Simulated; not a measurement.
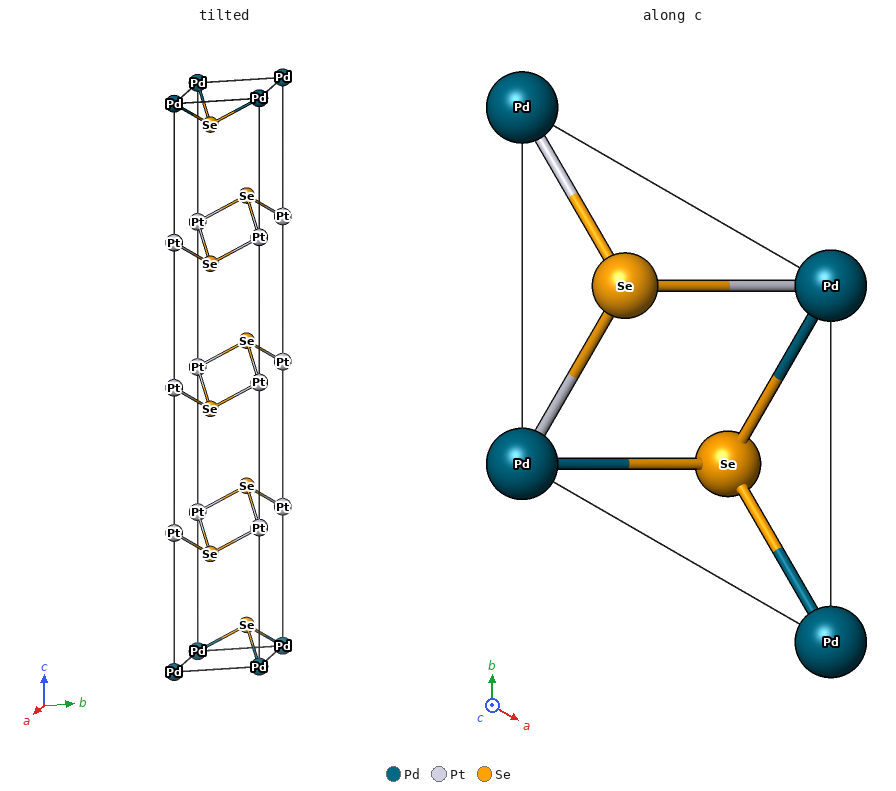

Ball-and-stick drawing of the structure, looking slightly off an axis and along the c axis. The conventional unit cell is drawn as a box.

PdPt₃Se₈, space group P-3m1 (No. 164), a = 3.752 Å, b = 3.752 Å, c = 25.001 Å, α = 90.00°, β = 90.00°, γ = 120.00°. Origin of the cell: a structure type filled with these elements by a generator (whether the compound takes this form wasn't checked). Earlier steps of the study, as a rule a relaxation of our own, may have changed the cell and positions, so they can lie some per cent off the listed ones. It went into a calculation with the program.

This one geometry was computed with an electronic-structure code (DFT, plane waves, PAW) at three levels of theory: LDA, r2SCAN and PBE.

Q: Which level gives the highest pressure at this volume, and what does that say about its equilibrium volume?

A: Highest: PBE (0.0 GPa), which points to the largest equilibrium volume. Lowest, with the smallest volume: LDA (-5.7 GPa). Levels within 0.5 GPa of each other can't be told apart.

Q: How does the band gap change with the level of theory?

A: LDA: a gap of 0.34 eV, indirect; PBE: a gap of 0.42 eV, indirect; r2SCAN: a gap of 0.56 eV, indirect.

Q: Collect the results in a table.

A:
| level | cutoff (eV) | k-mesh of the run's cell | gap (eV) | pressure (GPa) |
| --- | --- | --- | --- | --- |
| LDA | 420 | 12×12×2 | 0.34 | -5.7 |
| r2SCAN | 500 | 12×12×2 | 0.56 | -2.1 |
| PBE | 420 | 12×12×2 | 0.42 | 0.0 |

Gaps are taken on the k-mesh, the band path or extra points of each run.

Wall-clock times with 12 atoms in the input: LDA single point, 2 min; PBE single point, 2.2 min; r2SCAN single point, 3.5 min. They ran on 4 threads of Intel Xeon Platinum 8259CL (Skylake/Cascade Lake). Launch command: `dft run input.yaml --threads 4 --pin off --max-ram 8192MiB --backend cpu --events-out ev --progress --plain --runs-dir out`. This isn't a like-for-like benchmark. The hosts were shared, so the times are rough. The program was a development build.
